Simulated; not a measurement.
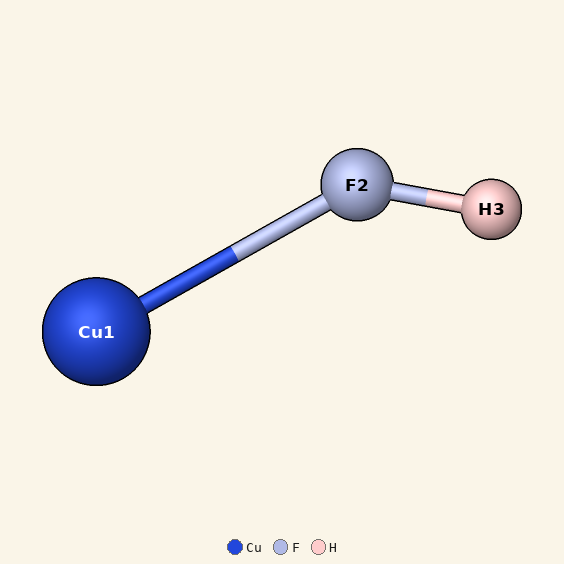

The species has charge +1 and is a spin singlet. Harmonic vibrations computed with RKS PBE0-D4/def2-TZVP at a stationary point of the same level. Other spin states may lie lower.

> Is this a minimum or a saddle point?

A minimum: no imaginary frequency, and the lowest mode lies at 275 cm⁻¹.

> List the wavenumbers.

3 modes: 275, 396, 3953 cm⁻¹.

The PBE0-D4/def2-TZVP vibrational analysis behind this (3 atoms in its input) took 6 s of wall time on 2 threads of AMD EPYC 9R45. The host was shared, and the program was a development build.
